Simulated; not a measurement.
# Geometry relaxation of CH₃F₂S

CH₃F₂S, multiplicity 2, computed with UKS B3LYP-D4/def2-SVP.

The input holds or restrains some coordinates. It belongs to a series of runs on one base structure; here: pulled along the bonds that form and break, towards end B. Figures and captions count atoms from 1; the log counts them from 0 in places.

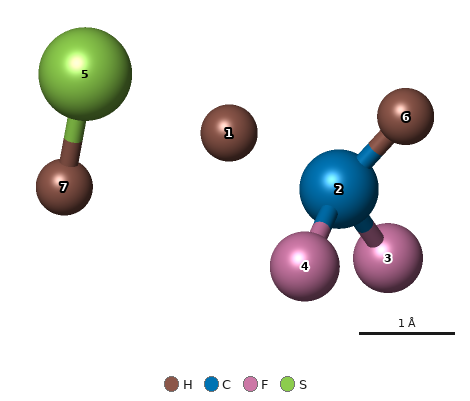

The starting structure (ball-and-stick view, seen at a tilt; atoms are numbered from 1 in the order of the input).

**The input**
```yaml
crystal:
  periodic: [false, false, false]
  atoms:
    - { symbol: H, position_ang: [0.4591, -0.0063, 0.2951] }
    - { symbol: C, position_ang: [-0.8425, -0.4549, 0.1104] }
    - { symbol: F, position_ang: [-0.9786, -0.7174, -1.1912] }
    - { symbol: F, position_ang: [-1.6594, 0.5468, 0.441] }
    - { symbol: S, position_ang: [2.1318, 0.6417, 0.3705] }
    - { symbol: H, position_ang: [-1.0279, -1.3428, 0.7177] }
    - { symbol: H, position_ang: [1.9175, 1.3329, -0.7436] }
magnetization:
  spin_polarized: true
  initial_magnetization: 1
basis:
  gaussian: { orbitals: def2-SVP }
hamiltonian:
  xc: b3lyp
  dispersion: d4
relax:
  f_tol: 0.15
  max_steps: 25
  restrain:
    - { distance: [0, 4], at: 1.36, k: 30.0 }
    - { distance: [1, 0], at: 2.37, k: 30.0 }
output:
  orbitals: {}
```

Machine: 2 threads of Intel Xeon (Sapphire Rapids), 16 GiB of memory available, shared host.

Command:
```bash
dft run input.yaml --threads 2 --pin off --max-ram 3072MiB --backend cpu --events-out ev --progress --plain --runs-dir out
```

**The program's output**
```
The last accepted step is kept in [file] (removed where the run ends without a failure and the disk answers)
Engine: dft, x86_64-unknown-linux-gnu
Functional definition: B3LYP
  parameter a0 = 0.2
  parameter ax = 0.72
  parameter ac = 0.81
  exchange = (1 - a0 - ax)*slater_x + ax*b88_x + a0*exact_x
  correlation = (1 - ac)*vwn_rpa_c + ac*lyp_c
784 factors; integrals over basis functions are off by at most 2.5e-4 eV
mean field evaluation 1: about -17343.7417 eV, gradient 1.8e1 eV
mean field evaluation 2: about -17343.4551 eV, gradient 2.2e1 eV
mean field evaluation 4: about -17344.8231 eV, gradient 6.2e-1 eV
mean field evaluation 8: about -17344.8450 eV, gradient 4.4e-2 eV
mean field evaluation 16: about -17344.8450 eV, gradient 2.4e-4 eV
mean field -17344.84504013 eV, -637.4112984665 hartree, gradient 1.6e-5 eV, S^2 0.758419; 2 other end points of the search recorded, 0 dependent functions left out
the calculation of the forces begins
reference -17344.84521742 eV, -637.4113049817 hartree; 22, 21 occupied and 53, 54 virtual orbitals, 784 factors
relax step   1: F+E_penalty+E_count = -17344.98290942 eV  Δ(F+E_penalty+E_count) = +0.000e0 eV  max|allowed force component| = 1.816e0 eV/Å  E_restraint = 17.27711291 eV  max|allowed force component, restraints' pulls added| = 3.807e1 eV/Å  Δτ_max = 0.0000 Å  (56 SCF iters, accepted)
  distance H 0 - S 4 = 1.7954 Å
  distance C 1 - H 0 = 1.3891 Å
these checks for a lower state are left out or cut short: starts, cluster_reference, orbital_swaps, neighbouring_geometries, increment
784 factors; integrals over basis functions are off by at most 4.7e-4 eV
mean field evaluation 32: about -17343.5985 eV, gradient 9.2e0 eV
mean field -17344.67618335 eV, -637.4050930944 hartree, gradient 1.9e-5 eV, S^2 0.756842; 0 other end points of the search recorded, 0 dependent functions left out
the calculation of the forces begins
reference -17344.67636264 eV, -637.4050996831 hartree; 22, 21 occupied and 53, 54 virtual orbitals, 784 factors
relax step   2: F+E_penalty+E_count = -17344.81444371 eV  Δ(F+E_penalty+E_count) = +1.685e-1 eV  max|allowed force component| = 1.249e0 eV/Å  E_restraint = 7.36960417 eV  max|allowed force component, restraints' pulls added| = 2.534e1 eV/Å  Δτ_max = 0.1949 Å  (37 SCF iters, accepted)
  distance H 0 - S 4 = 1.5502 Å
  distance C 1 - H 0 = 1.6954 Å
these checks for a lower state are left out or cut short: starts, cluster_reference, orbital_swaps, neighbouring_geometries, increment
784 factors; integrals over basis functions are off by at most 9.6e-4 eV
mean field -17344.68228946 eV, -637.4053174897 hartree, gradient 9.9e-6 eV, S^2 0.753041; 0 other end points of the search recorded, 0 dependent functions left out
the calculation of the forces begins
reference -17344.68247182 eV, -637.4053241913 hartree; 22, 21 occupied and 53, 54 virtual orbitals, 784 factors
relax step   3: F+E_penalty+E_count = -17344.81756631 eV  Δ(F+E_penalty+E_count) = -3.123e-3 eV  max|allowed force component| = 1.424e0 eV/Å  E_restraint = 1.71494007 eV  max|allowed force component, restraints' pulls added| = 8.167e0 eV/Å  Δτ_max = 0.1949 Å  (35 SCF iters, accepted)
  distance H 0 - S 4 = 1.3360 Å
  distance C 1 - H 0 = 2.0327 Å
these checks for a lower state are left out or cut short: starts, cluster_reference, orbital_swaps, neighbouring_geometries, increment
784 factors; integrals over basis functions are off by at most 9.6e-4 eV
mean field -17344.73229109 eV, -637.4071550159 hartree, gradient 1.5e-5 eV, S^2 0.753141; 0 other end points of the search recorded, 0 dependent functions left out
the calculation of the forces begins
reference -17344.73247648 eV, -637.4071618287 hartree; 22, 21 occupied and 53, 54 virtual orbitals, 784 factors
relax step   4: F+E_penalty+E_count = -17344.85368844 eV  Δ(F+E_penalty+E_count) = -3.612e-2 eV  max|allowed force component| = 1.316e0 eV/Å  E_restraint = 0.02690736 eV  max|allowed force component, restraints' pulls added| = 8.444e-1 eV/Å  Δτ_max = 0.1946 Å  (30 SCF iters, accepted)
  distance H 0 - S 4 = 1.3438 Å
  distance C 1 - H 0 = 2.3309 Å
these checks for a lower state are left out or cut short: starts, cluster_reference, orbital_swaps, neighbouring_geometries, increment
784 factors; integrals over basis functions are off by at most 8.7e-4 eV
mean field -17344.72339183 eV, -637.4068279742 hartree, gradient 2.1e-5 eV, S^2 0.752094; 0 other end points of the search recorded, 0 dependent functions left out
the calculation of the forces begins
reference -17344.72357742 eV, -637.4068347941 hartree; 22, 21 occupied and 53, 54 virtual orbitals, 784 factors
relax step   5: F+E_penalty+E_count = -17344.83664929 eV  Δ(F+E_penalty+E_count) = +1.704e-2 eV  max|allowed force component| = 2.730e0 eV/Å  E_restraint = 0.00366319 eV  max|allowed force component, restraints' pulls added| = 2.709e0 eV/Å  Δτ_max = 0.1981 Å  (34 SCF iters, accepted)
  distance H 0 - S 4 = 1.3756 Å
  distance C 1 - H 0 = 2.3708 Å
these checks for a lower state are left out or cut short: starts, cluster_reference, orbital_swaps, neighbouring_geometries, increment
784 factors; integrals over basis functions are off by at most 9.1e-4 eV
mean field evaluation 64: about -17344.8778 eV, gradient 2.6e-1 eV
mean field -17344.90068721 eV, -637.4133434591 hartree, gradient 1.1e-5 eV, S^2 0.752118; 0 other end points of the search recorded, 0 dependent functions left out
the calculation of the forces begins
reference -17344.90087263 eV, -637.4133502729 hartree; 22, 21 occupied and 53, 54 virtual orbitals, 784 factors
relax step   6: F+E_penalty+E_count = -17345.01647463 eV  Δ(F+E_penalty+E_count) = -1.798e-1 eV  max|allowed force component| = 6.048e-1 eV/Å  E_restraint = 0.00001075 eV  max|allowed force component, restraints' pulls added| = 6.068e-1 eV/Å  Δτ_max = 0.0881 Å  (31 SCF iters, accepted)
  distance H 0 - S 4 = 1.3593 Å
  distance C 1 - H 0 = 2.3696 Å
these checks for a lower state are left out or cut short: starts, cluster_reference, orbital_swaps, neighbouring_geometries, increment
784 factors; integrals over basis functions are off by at most 9.1e-4 eV
mean field -17344.91125465 eV, -637.4137318054 hartree, gradient 2.4e-5 eV, S^2 0.752139; 0 other end points of the search recorded, 0 dependent functions left out
the calculation of the forces begins
reference -17344.91143959 eV, -637.4137386016 hartree; 22, 21 occupied and 53, 54 virtual orbitals, 784 factors
relax step   7: F+E_penalty+E_count = -17345.02729696 eV  Δ(F+E_penalty+E_count) = -1.082e-2 eV  max|allowed force component| = 9.396e-2 eV/Å  E_restraint = 0.00004956 eV  max|allowed force component, restraints' pulls added| = 9.396e-2 eV/Å  Δτ_max = 0.0508 Å  (31 SCF iters, accepted)
  distance H 0 - S 4 = 1.3582 Å
  distance C 1 - H 0 = 2.3701 Å
```

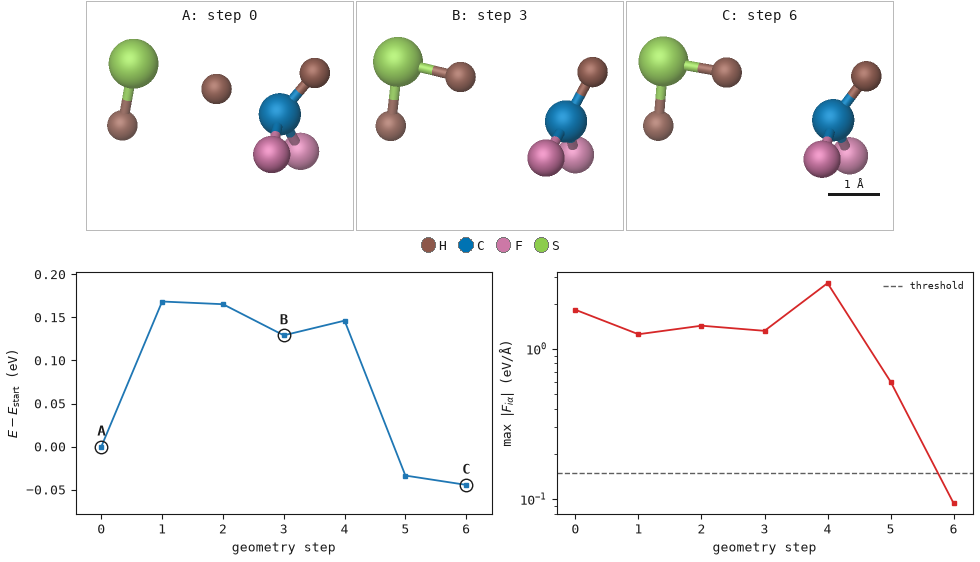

Frames of the restrained relaxation (ball-and-stick view, seen at a tilt) above the curves, on which the letters mark them (the first geometry is step 0 here and step 1 in the log).

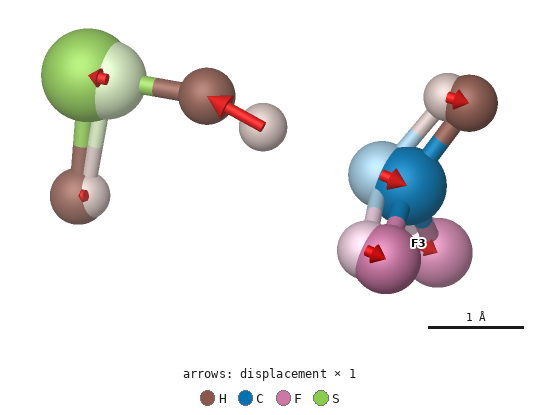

Start (faint) and end (solid) with the displacements as red arrows, at true length (ball-and-stick view, seen at a tilt). The two geometries are laid on each other by the best rigid fit. The energy falls by 0.044 eV in 6 geometry steps. The largest force component goes from 1.8 to 0.094 eV/Å. H1 moves most after the best rigid fit: 0.69 Å. Largest moves by element: H 0.69 Å, C 0.30 Å, F 0.24 Å, S 0.22 Å. Among the contacts that change: H1–S5 1.795 → 1.358 Å, S5–H7 1.328 → 1.353 Å, C2–H6 1.092 → 1.105 Å, C2–F3 1.335 → 1.323 Å. New bonds form: H1–S5 (1.80 → 1.36 Å). Among the angles that change: F3–C2–H6 111.4° → 114.6°, F4–C2–H6 111.6° → 114.8°, F3–C2–F4 109.1° → 111.9°. (Atoms are counted from 1 in the order of the input.)

```
784 factors; integrals over basis functions are off by at most 9.1e-4 eV
mean field -17344.91125465 eV, -637.4137318054 hartree, gradient 2.4e-5 eV, S^2 0.752139; 1 other end points of the search recorded, 0 dependent functions left out
the calculation of the forces begins
reference -17344.91143959 eV, -637.4137386016 hartree; 22, 21 occupied and 53, 54 virtual orbitals, 784 factors
Total energy: -17345.02748189 eV, -637.4180030777 hartree
Atom 0 at     1.100680     0.168276     0.463338 Å, force    -0.003044     0.005594    -0.005826 eV/Å
Atom 1 at    -1.126048    -0.542471     0.071161 Å, force     0.027460    -0.045434     0.015701 eV/Å
Atom 2 at    -1.167947    -0.773272    -1.230930 Å, force    -0.007968    -0.012722     0.045787 eV/Å
Atom 3 at    -1.884557     0.483933     0.415548 Å, force    -0.011958    -0.038303     0.011995 eV/Å
Atom 4 at     2.333598     0.728203     0.358168 Å, force     0.006525     0.013044    -0.020417 eV/Å
Atom 5 at    -1.247798    -1.441225     0.702212 Å, force    -0.018049     0.093959    -0.071449 eV/Å
Atom 6 at     1.992072     1.376555    -0.779597 Å, force     0.007033    -0.016139     0.024210 eV/Å
Dipole moment:    -0.268763    -0.216457     0.016406 e Å
```

**Trajectory as extended XYZ (Å, eV, eV/Å), 7 frames, from step=1 to step=7**
```
7
Properties=species:S:1:pos:R:3:forces:R:3 step=1 energy=-17344.98291
H     0.4591   -0.0063    0.2951   -1.6704  -0.6650  -0.1633
C    -0.8425   -0.4549    0.1104    1.8162   1.3508  -0.3269
F    -0.9786   -0.7174   -1.1912    0.0848  -0.1463   0.0182
F    -1.6594    0.5468    0.4410    0.0564  -0.0578   0.1732
S     2.1318    0.6417    0.3705   -0.1953  -0.5185   0.6230
H    -1.0279   -1.3428    0.7177    0.0647  -0.3302   0.2988
H     1.9175    1.3329   -0.7436   -0.1564   0.3671  -0.6230
7
Properties=species:S:1:pos:R:3:forces:R:3 step=2 energy=-17344.81444
H     0.6418    0.0576    0.3175    1.0633   0.4074  -0.0028
C    -0.9471   -0.4897    0.0940    1.0873   1.1584  -0.4734
F    -0.9864   -0.7219   -1.2042   -0.2344  -0.1197  -0.0507
F    -1.6733    0.5539    0.4431   -0.2588  -0.0835   0.0131
S     2.0850    0.6210    0.3720   -1.2492  -0.7785   0.3713
H    -1.0361   -1.3556    0.7244   -0.2673  -0.7701   0.4970
H     1.9163    1.3347   -0.7470   -0.1409   0.1860  -0.3545
7
Properties=species:S:1:pos:R:3:forces:R:3 step=3 energy=-17344.81757
H     0.8244    0.1226    0.3377   -0.6524  -0.2190  -0.0741
C    -1.0816   -0.5319    0.0718    1.4238   0.2825   0.3111
F    -0.9941   -0.7242   -1.2143   -0.4030  -0.1376  -0.8158
F    -1.6858    0.5596    0.4432   -0.7863   0.5447   0.0575
S     2.0673    0.6114    0.3758    0.9859   0.2382   0.2460
H    -1.0446   -1.3726    0.7343   -0.4530  -0.7495   0.4072
H     1.9145    1.3351   -0.7487   -0.1151   0.0406  -0.1320
7
Properties=species:S:1:pos:R:3:forces:R:3 step=4 energy=-17344.85369
H     1.0053    0.1638    0.3963   -0.3303  -0.2194   0.1232
C    -1.1830   -0.5631    0.0560    1.3161  -0.4785   0.8712
F    -1.0794   -0.7458   -1.2446   -0.4360  -0.0426  -0.0422
F    -1.7807    0.5490    0.4281   -0.4069  -0.1289  -0.1462
S     2.2439    0.6847    0.3780    0.2325   0.2304  -0.1964
H    -1.1480   -1.4436    0.7481   -0.5111   0.6445  -0.6922
H     1.9419    1.3552   -0.7621    0.1357  -0.0055   0.0826
7
Properties=species:S:1:pos:R:3:forces:R:3 step=5 energy=-17344.83665
H     1.1676    0.1635    0.5100    0.3965   0.1971  -0.0518
C    -1.0591   -0.5283    0.0815   -2.7303   0.4129  -1.4366
F    -1.2445   -0.8129   -1.2329    0.8187   0.3633   0.9447
F    -1.9379    0.4537    0.4105    1.2468  -0.4373  -0.0520
S     2.3970    0.7603    0.3531   -0.4541  -0.1260  -0.0860
H    -1.3135   -1.4214    0.6605    0.6622  -0.3434   0.5524
H     1.9904    1.3851   -0.7828    0.0602  -0.0667   0.1293
7
Properties=species:S:1:pos:R:3:forces:R:3 step=6 energy=-17345.01648
H     1.1099    0.1727    0.4661    0.0331   0.0175  -0.0054
C    -1.1122   -0.5562    0.0841   -0.5576   0.4304  -0.6048
F    -1.1630   -0.7794   -1.2323    0.1185   0.0732   0.5758
F    -1.8689    0.4909    0.4198    0.3712  -0.4162  -0.0683
S     2.3405    0.7389    0.3545   -0.0450   0.0282  -0.0711
H    -1.2964   -1.4522    0.6924    0.0572  -0.0871   0.0973
H     1.9902    1.3852   -0.7847    0.0226  -0.0461   0.0765
7
Properties=species:S:1:pos:R:3:forces:R:3 step=7 energy=-17345.02730
H     1.1007    0.1683    0.4633   -0.0030   0.0056  -0.0058
C    -1.1260   -0.5425    0.0712    0.0275  -0.0454   0.0157
F    -1.1679   -0.7733   -1.2309   -0.0080  -0.0127   0.0458
F    -1.8846    0.4839    0.4155   -0.0120  -0.0383   0.0120
S     2.3336    0.7282    0.3582    0.0065   0.0130  -0.0204
H    -1.2478   -1.4412    0.7022   -0.0180   0.0940  -0.0714
H     1.9921    1.3766   -0.7796    0.0070  -0.0161   0.0242
```

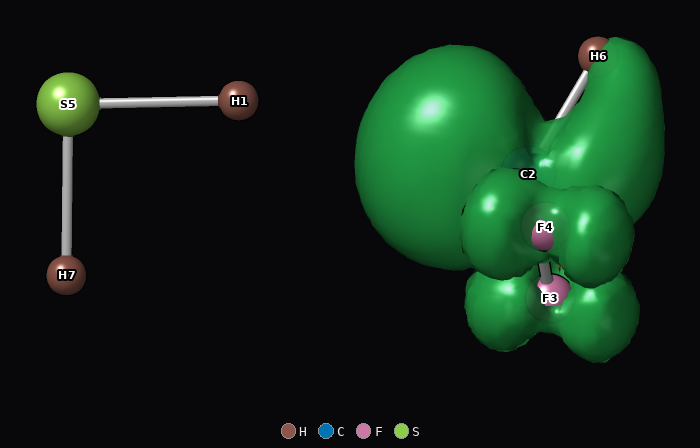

Isosurfaces of the spin density at +0.05 (green) and −0.05 e/Å³ (red), seen face on. The unpaired spin (1 electron) lies mostly on C2 (about 0.6), F4 (about 0.1) and F3 (about 0.1), in electrons by Hirshfeld's partition.

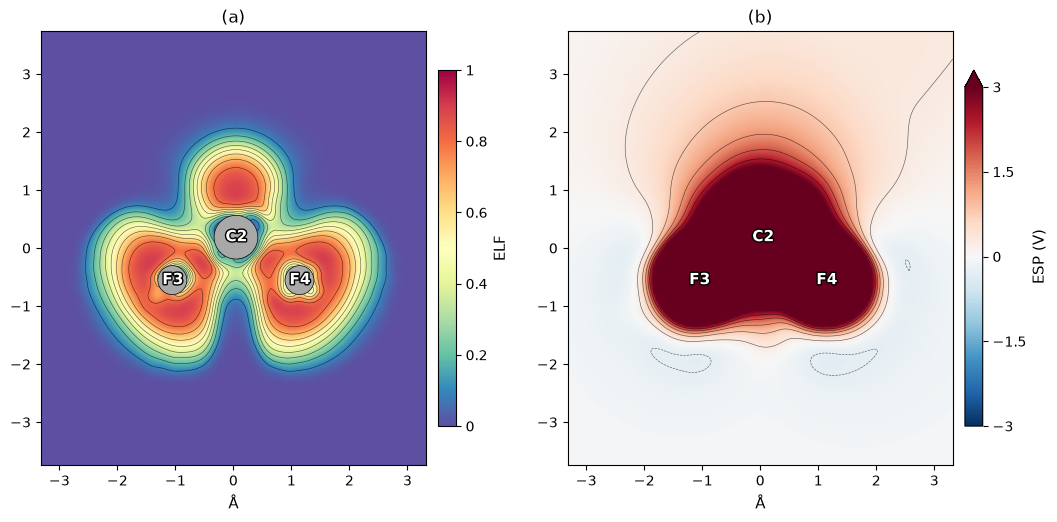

(a) ELF; (b) electrostatic potential on the plane of atoms F3, C2 and F4. Grey discs, where drawn, cover atomic cores. The section cuts through C and F sites. C–F (1.32 Å): the ELF peaks at about 0.85 between the atoms (a shared but strongly polarised pair).

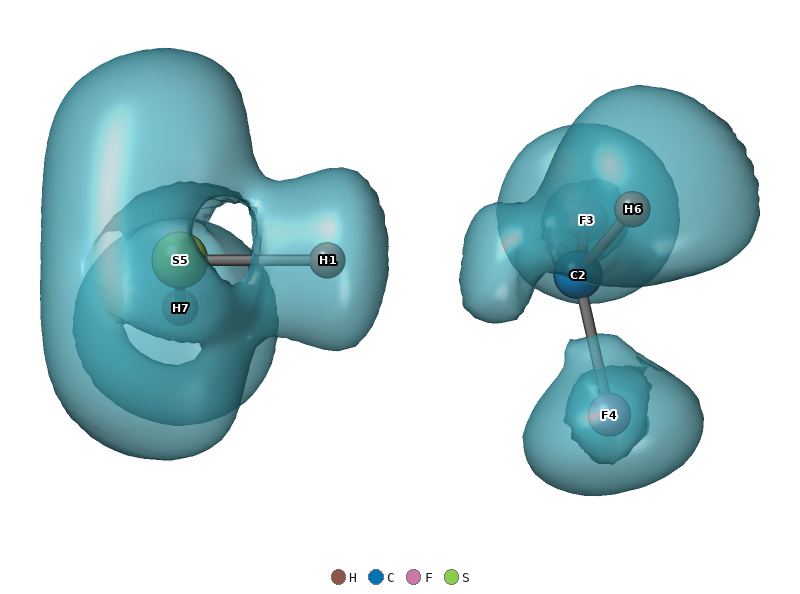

Isosurface of the ELF at 0.75 (cyan), seen from the side. Only the valence region is drawn (cores and ρ < 0.01 e/Å³ removed). Values along the shortest contacts: C–F (1.32 Å): the ELF peaks at about 0.85 between the atoms, which marks a shared but strongly polarised pair.

**Key numbers**

| quantity | value |
| --- | --- |
| outcome | converged under the restraints of the input |
| total energy | −17345.0275 eV |
| mean-field energy | −17344.9114 eV |
| ⟨S²⟩ | 0.752 |
| largest force (length of the vector) at the end, held atoms and coordinates included | 0.119 eV/Å |
| wall time | 14 s (CPU time 26 s) |
| peak memory | 0.21 GiB |
